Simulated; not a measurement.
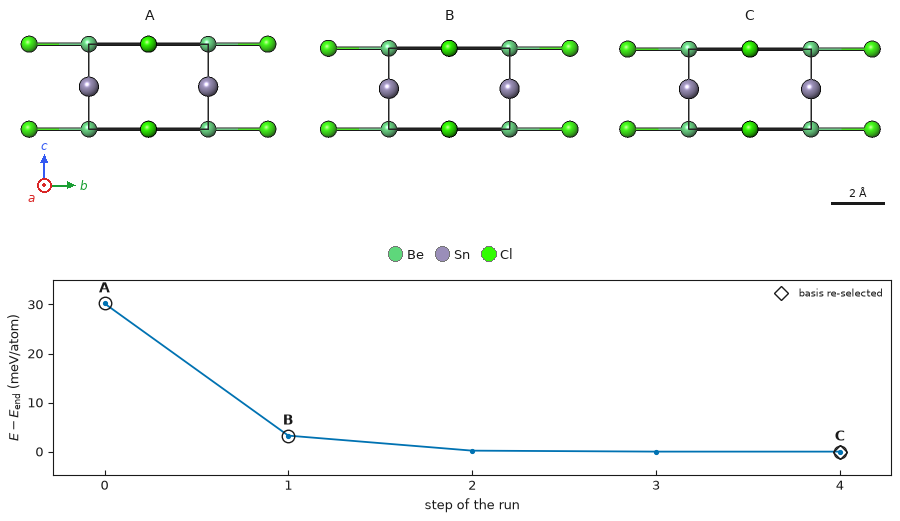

Frames of a relaxation of solid Be₂SnCl (a generated structure, set up in P4/mmm) (coarse preliminary run), marked on the history of the run. The picture is a ball-and-stick view of the cell of the calculation, seen along the a axis.

Level of theory: DFT PBE, scalar-relativistic, plane waves, PAW. (plane-wave cutoff 420 eV; k-point mesh 4 × 4 × 6; occupations gaussian; smearing width 0.1 eV; no spin polarisation; cell and atoms relaxed; force threshold 0.04 eV/Å; at most 70 steps)

> Describe the path.

The energy falls by 30.2 meV per atom in 3 accepted moves (4 points after the start). All forces vanish by symmetry, so only the cell relaxes. The pressure goes from 0.02 to −0.03 GPa. The SCF was repeated once at an unchanged geometry on a basis and grid sized afresh for the cell, which shifted the energy by less than 0.05 meV per atom at most. No atom moves by more than 0.005 Å relative to the cell. Cell: a = b 4.515 → 4.627 Å (+2.5 %), c 3.219 → 3.033 Å (−5.8 %). Volume −1.1 %. Among the contacts that change: Be–Cl 2.258 → 2.313 Å. The space group stays P4/mmm (No. 123). Energy changes below include the shifts from bases selected anew. From step 0 to 1: volume −2.6 %, energy −26.9 meV per atom. From step 1 to 4: volume +1.5 %, energy −3.3 meV per atom.

| step | E − E(0), meV/atom | pressure, GPa | volume, Å³/atom | note |
| --- | --- | --- | --- | --- |
| 0 | 0.00 | 0.02 | 16.405 |  |
| 1 | -26.94 | 1.18 | 15.986 |  |
| 2 | -30.01 | 0.54 | 16.095 |  |
| 3 | -30.20 | -0.03 | 16.232 |  |
| 4 | -30.21 | -0.03 | 16.232 | same geometry, new basis |

The PBE cell relaxation behind this (4 atoms in its input) needed 6 s of wall time on one thread of Intel Xeon Platinum 8559C (Emerald Rapids), with a peak memory of 0.41 GiB. Launch command: `dft run input.yaml --threads 1 --pin off --max-ram 2048MiB --backend cpu --events-out ev --progress --plain --runs-dir out`. The host was shared with other jobs. The program was a development build.
